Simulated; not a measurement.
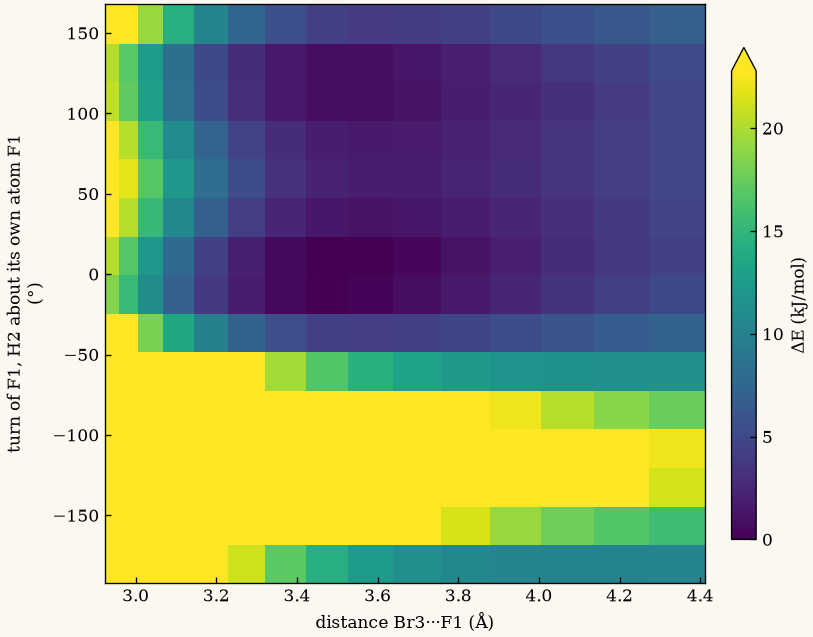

Energy landscape of the pair FH···BrH. The turn is about an axis along (−0.84, 0.43, −0.33) in the frame of the relaxed pair, normal to the line between the partners. First axis: distance Br3···F1. Second axis: turn of F1, H2 about its own atom F1. The grid has 15 × 15 points. Points are written as (first, second). All energies are given in kJ/mol relative to the lowest grid point. Energies and slopes of some neighbouring points disagree (a jump in structure or state, or too coarse a mesh). All numbers below come from RKS PBE0-D4/def2-TZVPD.

The picture shows one coloured cell a grid point, one colour for all values above the top of the scale. 

> Where are the lowest and the highest points?

The lowest grid point is at (3.582 Å, 12°). Some other grid points that lie below all their computed neighbours, which need not make them true minima: (3.582 Å, 108°) (0.8 kJ/mol higher). The highest grid point, (2.942 Å, −108°), lies 353 kJ/mol above the lowest. At the highest point the unbonded atoms H2···H4 come to 0.64 Å, against 2.82 Å at the lowest; the sum of their van der Waals radii is about 2.4 Å.

The values on the grid:

| second ↓, first → | 2.942 | 2.977 | 3.034 | 3.104 | 3.184 | 3.273 | 3.370 | 3.473 | 3.582 | 3.696 | 3.816 | 3.941 | 4.070 | 4.204 | 4.342 |
| --- | --- | --- | --- | --- | --- | --- | --- | --- | --- | --- | --- | --- | --- | --- | --- |
| 156 | 28 | 25 | 19 | 14 | 10 | 7 | 5 | 4 | 4 | 4 | 4 | 5 | 6 | 6 | 7 |
| 132 | 20 | 17 | 12 | 8 | 5 | 3 | 1 | 1 | 1 | 1 | 2 | 3 | 4 | 4 | 5 |
| 108 | 21 | 17 | 13 | 9 | 5 | 3 | 1 | 1 | 1 | 1 | 2 | 2 | 3 | 4 | 5 |
| 84 | 24 | 20 | 15 | 11 | 7 | 5 | 3 | 2 | 2 | 2 | 2 | 3 | 3 | 4 | 5 |
| 60 | 26 | 22 | 17 | 12 | 8 | 5 | 3 | 2 | 2 | 2 | 2 | 3 | 3 | 4 | 5 |
| 36 | 24 | 20 | 15 | 11 | 7 | 4 | 2 | 1 | 1 | 1 | 2 | 2 | 3 | 4 | 5 |
| 12 | 20 | 17 | 12 | 8 | 4 | 2 | 1 | 0 | 0 | 0 | 1 | 2 | 3 | 4 | 4 |
| −12 | 19 | 15 | 11 | 7 | 4 | 2 | 1 | 0 | 0 | 1 | 2 | 2 | 3 | 4 | 5 |
| −36 | 27 | 23 | 18 | 14 | 10 | 7 | 5 | 4 | 4 | 4 | 5 | 5 | 6 | 7 | 7 |
| −60 | 58 | 52 | 44 | 36 | 29 | 24 | 20 | 17 | 14 | 13 | 12 | 12 | 12 | 11 | 11 |
| −84 | 146 | 132 | 113 | 93 | 76 | 61 | 49 | 40 | 33 | 29 | 25 | 22 | 20 | 19 | 18 |
| −108 | 353 | 307 | 248 | 193 | 147 | 112 | 86 | 67 | 53 | 43 | 36 | 31 | 27 | 25 | 22 |
| −132 | 292 | 256 | 209 | 164 | 127 | 98 | 76 | 60 | 49 | 40 | 34 | 29 | 26 | 23 | 21 |
| −156 | 120 | 109 | 92 | 76 | 62 | 50 | 41 | 34 | 28 | 24 | 21 | 19 | 18 | 17 | 16 |
| −180 | 54 | 49 | 41 | 33 | 26 | 21 | 17 | 14 | 12 | 11 | 11 | 10 | 10 | 10 | 10 |

Each point was launched as `dft run input.yaml --threads 1 --pin off --max-ram 2560MiB --backend cpu --events-out ev --progress --plain --runs-dir out`. Time for the 225 points that were run: 11 min on 1 thread of Arm Neoverse V2, on a shared host.
